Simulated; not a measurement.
```csv
atom,x (Å),y (Å),z (Å)
N,-0.0453,-0.1272,-1.1798
H,-0.2182,0.7548,-1.6479
H,0.8219,-0.4957,-1.5528
H,-0.7829,-0.7622,-1.4624
C,0.0663,0.1862,1.7263
N,0.1101,0.3090,2.8661
H,0.0247,0.0695,0.6429
```

Geometry: rigid move from PBE0-D4/def2-TZVP.

These are results of an electronic-structure code, RKS PBE0-D4/def2-TZVPPD, not measurements.

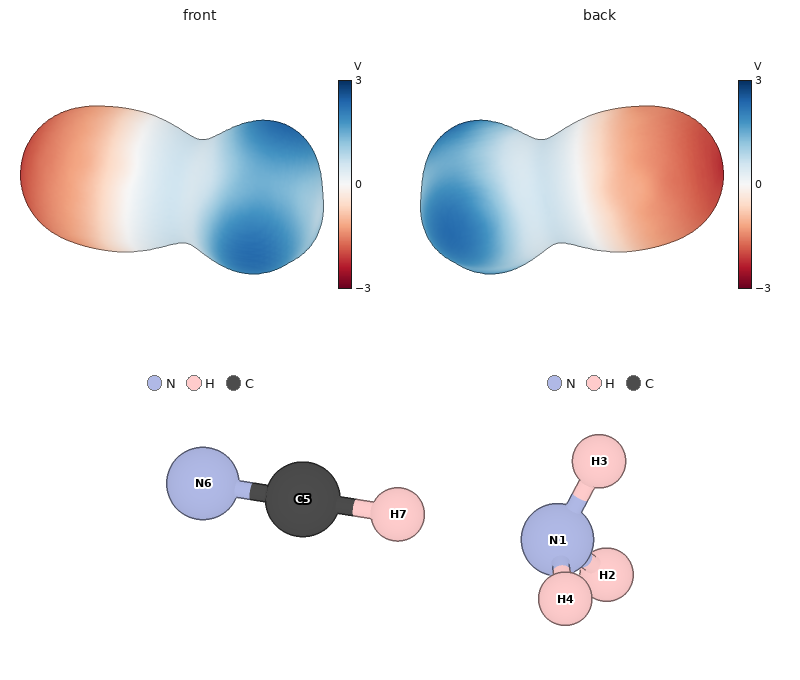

NH3···HCN (SMILES N.C#N). The electrostatic potential painted on the density surface at 0.002 e/bohr³, seen from the front and from behind; the colour scale runs from red (negative) to blue (positive). The bare structure is drawn below in the same view.

> Describe the electrostatic potential map.

The most negative region (about −2.2 V) lies over N6, the most positive (about +2.3 V) over H2, H3 and H4. N6 is a likely acceptor of a hydrogen bond.

Time and hardware: the PBE0-D4/def2-TZVPPD run behind this (7 atoms in its input) needed 1.8 s of wall time on 2 threads of Arm Neoverse V1. The host was shared with other jobs. The program was a development build.
